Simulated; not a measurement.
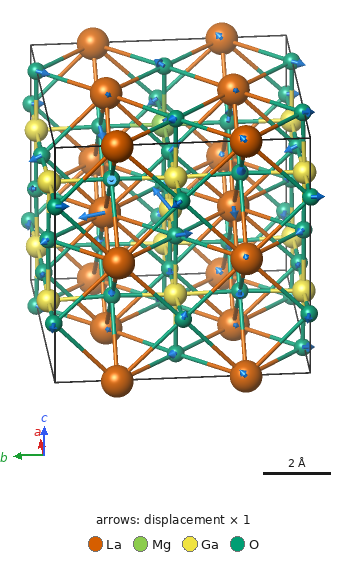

This is a relaxation of a defect cell of composition La8MgGa8O24. The starting structure is drawn; blue arrows show the displacements, at their true length.

The picture is a ball-and-stick view of the cell of the calculation (origin shifted), seen from a free direction.

All numbers below come from DFT, PBEsol, PAW, plane waves. (plane-wave cutoff 420 eV; k-point mesh 1 × 1 × 1; mesh shifted by (0.25, 0.25, 0.25); no spin polarisation; atoms relaxed in a fixed cell; force threshold 0.03 eV/Å; at most 80 steps)

Question: What happened in the run?

Answer: A Ga atom moves most: 0.86 Å roughly along [1 2 2]. Largest moves by element: Ga 0.86 Å, La 0.83 Å, O 0.54 Å, Mg 0.27 Å. The cell doesn't change. Near-neighbour distances that change, for instance: Ga–O 3.374 → 2.071 Å, La–O 2.761 → 3.933 Å, La–O 2.751 → 3.860 Å, Ga–O 1.950 → 2.953 Å. New near contacts form: Ga–O (3.37 → 2.07 Å). Near contacts open: Ga–O (1.95 → 2.95 Å), La–O (2.72 → 3.58 Å), La–O (2.75 → 3.86 Å), La–O (2.76 → 3.93 Å). Bond angles that change, for instance: La–O–Mg 90.4° → 132.0°, La–O–Ga 136.7° → 95.1°, La–O–Ga 136.6° → 99.3°. The energy falls by 15.032 eV per cell of the calculation in 16 accepted moves (17 points after the start). Largest force component: 28 eV/Å at the start, 0.009 eV/Å at the end. The line search rejected the trial step at point 5 of the run, counted from 0.

Limits of the set-up: the periodic images lie only 7.7 Å apart, so the values are limited by the cell's size.

Cost: the PBEsol relaxation behind this (41 atoms in its input) took 35 s on 8 threads of Intel Xeon 6975P-C. Launch command: `dft run in.yaml --threads 8 --pin off --max-ram 13300MiB --runs-dir r --events-out ev --progress --plain`. The host was shared with other jobs. The program was a development build.
